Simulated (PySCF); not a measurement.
# triplet C4H6: levels of theory compared

We compute a comparison of 6 runs (UHF/STO-3G, UHF/3-21G, UB3LYP/6-31G*, U-wB97M-V/def2-SVP, UB2PLYP/def2-SVP, USCS-MP2/def2-SVP) of triplet C4H6. Input form: a Python script.

Program for the calculation: PySCF 2.14.0.

2 further runs of the same task are left out: 2 set aside as unsound or not needed.

**1. The molecule**

The species is C4H6 (10 atoms), meant as a triplet with charge 0. As SMILES of the parent species, `C1=CCC1`. Geometry: relaxed at PBE0-D4/def2-TZVP. That shape belongs to the parent species and isn't relaxed for this state.

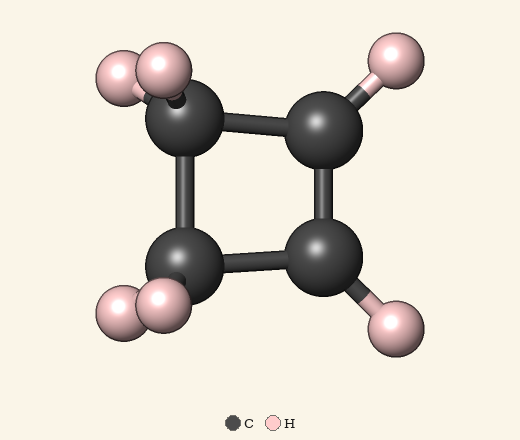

The structure, seen from a chosen angle (carbon dark grey, hydrogen pink).

**2. The energy at UHF/STO-3G (run 1)**

Input file input.py:

```python
from pyscf import gto

system = gto.M(
    atom='''
C     -0.330000     1.010500    -0.386400
C     -1.095000     0.121800     0.249600
C      0.015700    -0.884200     0.415100
C      0.909300     0.154000    -0.327900
H     -0.516400     1.994800    -0.800900
H     -2.137500     0.111500     0.547000
H     -0.118800    -1.833400    -0.110700
H      0.317500    -1.095900     1.444600
H      1.737300     0.553600     0.264000
H      1.301000    -0.184000    -1.291300
''',
    verbose=3,
    spin=2,
    charge=0,
    basis='sto-3g',
    max_memory=1860,
)

myscf = system.UHF()
myscf.conv_tol = 1e-10
myscf.kernel()
if not myscf.converged:
    myscf = myscf.newton().run(myscf.mo_coeff, myscf.mo_occ)

etot = myscf.e_tot
print(f'total energy: {etot:.8f} hartree')
```

Started as:

```console
$ OMP_NUM_THREADS=1 python input.py
```

The program printed:

```text
WARN: HOMO 0.187902432925935 >= LUMO -0.176400162886608

converged SCF energy = -152.913615293049  <S^2> = 2.0249074  2S+1 = 3.0165592
total energy: -152.91361529 hartree
```

It took 1.3 s on 1 thread of Arm Neoverse N1, shared host; peak memory 0.12 GiB.

**3. A single-point energy at UHF/3-21G (run 2)**

Input file calc.py:

```python
from pyscf import gto

mol = gto.M(
    atom='''
C       -0.330000       1.010500      -0.386400
C       -1.095000       0.121800       0.249600
C        0.015700      -0.884200       0.415100
C        0.909300       0.154000      -0.327900
H       -0.516400       1.994800      -0.800900
H       -2.137500       0.111500       0.547000
H       -0.118800      -1.833400      -0.110700
H        0.317500      -1.095900       1.444600
H        1.737300       0.553600       0.264000
H        1.301000      -0.184000      -1.291300
''',
    verbose=3,
    basis='3-21g',
    charge=0,
    max_memory=1860,
    spin=2,
)

mf = mol.UHF()
mf.conv_tol = 1e-10
mf.kernel()
if not mf.converged:
    mf = mf.newton().run(mf.mo_coeff, mf.mo_occ)

e_final = mf.e_tot
print('Final energy', e_final)
```

Started as:

```console
$ OMP_NUM_THREADS=1 python calc.py
```

The program printed:

```text
WARN: HOMO 0.0749320348420017 >= LUMO -0.242884057911315

converged SCF energy = -153.901171075597  <S^2> = 2.0241194  2S+1 = 3.0160368
Final energy -153.90117107559732
```

It took 1.4 s on 1 thread of Arm Neoverse N1, shared host; peak memory 0.12 GiB.

Run 3 isn't shown in full; the table further down has it.

**4. A single-point energy at U-wB97M-V/def2-SVP (run 4)**

Input file job.py:

```python
from pyscf import gto, dft

mol = gto.M(
    atom=[
    ('C', (-0.330000, 1.010500, -0.386400)),
    ('C', (-1.095000, 0.121800, 0.249600)),
    ('C', (0.015700, -0.884200, 0.415100)),
    ('C', (0.909300, 0.154000, -0.327900)),
    ('H', (-0.516400, 1.994800, -0.800900)),
    ('H', (-2.137500, 0.111500, 0.547000)),
    ('H', (-0.118800, -1.833400, -0.110700)),
    ('H', (0.317500, -1.095900, 1.444600)),
    ('H', (1.737300, 0.553600, 0.264000)),
    ('H', (1.301000, -0.184000, -1.291300)),
],
    verbose=3,
    max_memory=1860,
    basis='def2-svp',
    spin=2,
    charge=0,
)

calc0 = dft.UKS(mol, xc='wb97m-v')
calc0.grids.level = 5
calc0.nlcgrids.level = 1
calc0.conv_tol = 1e-10
calc0.kernel()
if not calc0.converged:
    calc0 = calc0.newton().run(calc0.mo_coeff, calc0.mo_occ)

e_tot = calc0.e_tot
print('E = %.10f Eh' % e_tot)
```

Started as:

```console
$ OMP_NUM_THREADS=1 python job.py
```

The program printed:

```text
WARN: HOMO -0.00383044371225072 >= LUMO -0.273994159398208

converged SCF energy = -155.606442334394  <S^2> = 2.0059769  2S+1 = 3.003982
E = -155.6064423344 Eh
```

Run time: 3.5 min. Hardware: 1 thread of Arm Neoverse N1, shared host; peak memory 0.51 GiB.

Run 5 isn't shown in full; the table further down has it.

**5. The energy at USCS-MP2/def2-SVP (run 6)**

Input file job.py:

```python
from pyscf import gto, mp

mol = gto.Mole()
mol.atom = [
    ('C', (-0.330000, 1.010500, -0.386400)),
    ('C', (-1.095000, 0.121800, 0.249600)),
    ('C', (0.015700, -0.884200, 0.415100)),
    ('C', (0.909300, 0.154000, -0.327900)),
    ('H', (-0.516400, 1.994800, -0.800900)),
    ('H', (-2.137500, 0.111500, 0.547000)),
    ('H', (-0.118800, -1.833400, -0.110700)),
    ('H', (0.317500, -1.095900, 1.444600)),
    ('H', (1.737300, 0.553600, 0.264000)),
    ('H', (1.301000, -0.184000, -1.291300)),
]
mol.charge = 0
mol.max_memory = 1860
mol.basis = 'def2-svp'
mol.spin = 2
mol.verbose = 4
mol.build()

myscf = mol.UHF()
myscf.conv_tol = 1e-10
myscf.kernel()
if not myscf.converged:
    myscf = myscf.newton().run(myscf.mo_coeff, myscf.mo_occ)

pt = mp.MP2(myscf, frozen=4).run()
energy = myscf.e_tot + 1.2 * pt.e_corr_os + pt.e_corr_ss / 3
print('E(%s) = %.9f' % ('SCS-MP2', energy))
```

Started as:

```console
$ OMP_NUM_THREADS=1 python job.py
```

The program printed:

```text
PySCF version 2.14.0

[... 45 lines left out ...]
WARN: HOMO 0.0635346608357694 >= LUMO -0.248437751103225
[... 54 lines left out ...]
converged SCF energy = -154.662210646403  <S^2> = 2.0232463  2S+1 = 3.0154577
[... 1 line left out ...]
******** <class 'pyscf.mp.ump2.UMP2'> ********
nocc = (np.int64(12), np.int64(10)), nmo = (82, 82)
frozen orbitals 4
E(UMP2) = -155.155964518907  E_corr = -0.493753872503931
E(SCS-UMP2) = -155.153565488202  E_corr = -0.491354841798913
E_corr(same-spin) = -0.116711313699005
E_corr(oppo-spin) = -0.377042558804926
E(SCS-MP2) = -155.153565488
```

Wall time 4.2 s (1 thread of Arm Neoverse N1, shared host); peak memory 0.21 GiB.

**6. The series**

| run | level | integration grid | nlc grid | energy (Eh) | dipole moment (D) of the reference | HOMO energy (eV) | LUMO energy (eV) | wall time |
| --- | --- | --- | --- | --- | --- | --- | --- | --- |
| 1 | UHF/STO-3G | – | – | -152.913615 | 0.08 | -4.82 | 5.14 | 1.3 s |
| 2 | UHF/3-21G | – | – | -153.901171 | 0.17 | -6.09 | 1.71 | 1.4 s |
| 3 | UB3LYP/6-31G* (spherical functions) | 5 | – | -155.807654 | 0.34 | -2.22 | – | 38 s |
| 4 | U-wB97M-V/def2-SVP | 5 | 1 | -155.606442 | 0.37 | -4.82 | -1.46 | 3.5 min |
| 5 | UB2PLYP/def2-SVP | 5 | – | -155.507696 | 0.30 | -3.97 | -1.76 | 53 s |
| 6 | USCS-MP2/def2-SVP | – | – | -155.153565 | 0.21 | -6.12 | 1.54 | 4.2 s |

**7. What came out**

| quantity | value |
| --- | --- |
| run 6: total energy | -155.15357 Eh |
| run 6: dipole moment (Hartree–Fock density) | 0.21 D |
| run 6: HOMO energy (Hartree–Fock orbitals) (highest over α and β) | -6.12 eV |
| run 6: LUMO energy (Hartree–Fock orbitals) (lowest over α and β) | 1.54 eV |
| run 6: correlation energy (4 core orbitals frozen) | -491.4 mEh |
| run 6: ⟨S²⟩ of the reference determinant | 2.023 |

What this shows: Over runs 1, 2, 3, 4, 5 the dipole moment (its size) runs from 0.08 D (UHF/STO-3G) to 0.37 D (U-wB97M-V/def2-SVP). The two ends differ in method and basis. Totals of different functionals can't be ranked against each other. In run 1 the basis is minimal, so the values are rough. All runs together took 5.1 min, the longest 3.5 min.
